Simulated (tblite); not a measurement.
## Run report: Si3NH9O2, frequency calculation

System: Si3NH9O2, SMILES O[SiH](O)N([SiH3])[SiH3].
Method: GFN2-xTB harmonic vibrations, gas phase (tblite 0.8.0).

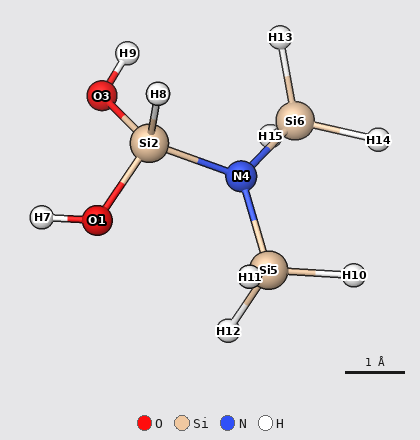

The structure (ball-and-stick view, seen at a tilt; atoms are numbered from 1 in the order of the input). Bond lengths as drawn: H–O 0.95 Å, H–Si 1.46 to 1.47 Å, N–Si 1.73 to 1.74 Å and O–Si 1.62 to 1.63 Å.

Input file
```
{"job": {"kind": "ir", "xc": "GFN2-xTB", "basis": "xTB"}, "charge": 0, "multiplicity": 1}
O      2.000876     1.178647    -0.401188
Si     1.313882    -0.086345     0.336982
O      1.911093    -1.416287    -0.385902
N     -0.401296     0.087201     0.145665
Si    -0.991684     1.701208    -0.155455
Si    -1.397594    -1.328964     0.082759
H      2.869024     1.061165    -0.776930
H      1.649995    -0.093936     1.758813
H      1.515380    -2.261684    -0.202290
H     -2.432721     1.654462     0.100279
H     -0.323112     2.605217     0.776882
H     -0.741796     2.091262    -1.545140
H     -0.813286    -2.317835     1.001202
H     -2.741709    -0.956129     0.509714
H     -1.421467    -1.909993    -1.267301
```

The first line tells a small driver script what to run in tblite; the rest is the geometry in Å.

Hardware: 1 CPU thread, shared host.

Run as:
```bash
OMP_NUM_THREADS=1 python <driver script> task.json out
```

The program's output
```
mode    cm-1     km/mol
  1      24.0      0.23
  2      65.8      1.72
  3      95.2      7.42
  4     115.4     20.92
  5     152.0      4.91
  6     164.7     44.08
  7     205.1      1.99
  8     238.1     10.46
  9     268.4     29.31
 10     309.5    101.52
 11     336.5     84.31
 12     496.4      8.52
 13     561.0      1.07
 14     572.6     10.67
 15     583.1    130.64
 16     604.0     86.87
 17     704.3     39.74
 18     717.8    153.95
 19     759.1     21.11
 20     770.1     79.63
 21     777.6    317.79
 22     788.4    336.78
 23     801.1    445.56
 24     808.5    430.77
 25     825.8    157.01
 26     834.1     97.34
 27     880.9    233.30
 28     939.6    156.94
 29     994.8    690.30
 30    1018.9    580.73
 31    2174.9    388.75
 32    2193.1    243.01
 33    2227.4    407.70
 34    2238.5    215.34
 35    2268.1    116.60
 36    2278.0    527.32
 37    2288.4    409.02
 38    3679.3     26.50
 39    3709.4     19.88
```

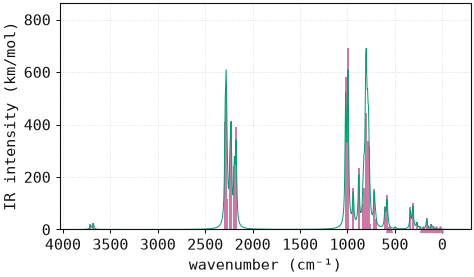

Harmonic infrared spectrum, unscaled: sticks (degenerate modes added up, dark ones marked on the axis) with a Lorentzian envelope of 16 cm⁻¹ full width, scaled to the tallest stick. 39 modes from 24 to 3709 cm⁻¹, none imaginary. The strongest line is at 995 cm⁻¹ (690 km/mol).

Summary

| quantity | value |
| --- | --- |
| outcome | converged |
| total energy | −571.7353 eV |
| zero-point energy | 56.4250 kcal/mol |
| wall time | 0.55 s |
| peak memory | 0.18 GiB |

Hardware used: one thread of Arm Neoverse V1. The machine was shared with other jobs.
